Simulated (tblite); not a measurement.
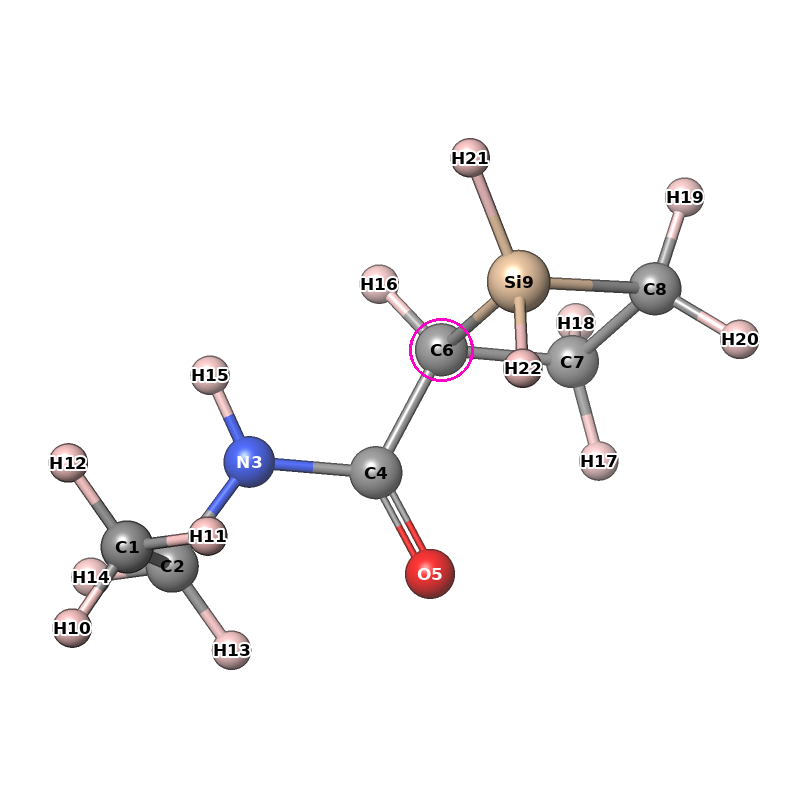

Atoms fade into the background with distance from the viewer. Circles mark the stereogenic atoms. The geometry was computed by an optimisation with GFN2-xTB. A GFN2-xTB frequency run at this geometry shows a minimum.

What are the Cahn–Ingold–Prelog descriptors?

Answer. C6: S (priorities Si9 > C4 > C7 > H16).

Timing: the GFN2-xTB harmonic vibrations run behind this (22 atoms in its input) took 1.1 s (wall time) on one thread of Arm Neoverse V1, with a peak memory of 0.18 GiB. The host was shared, so the time is rough.
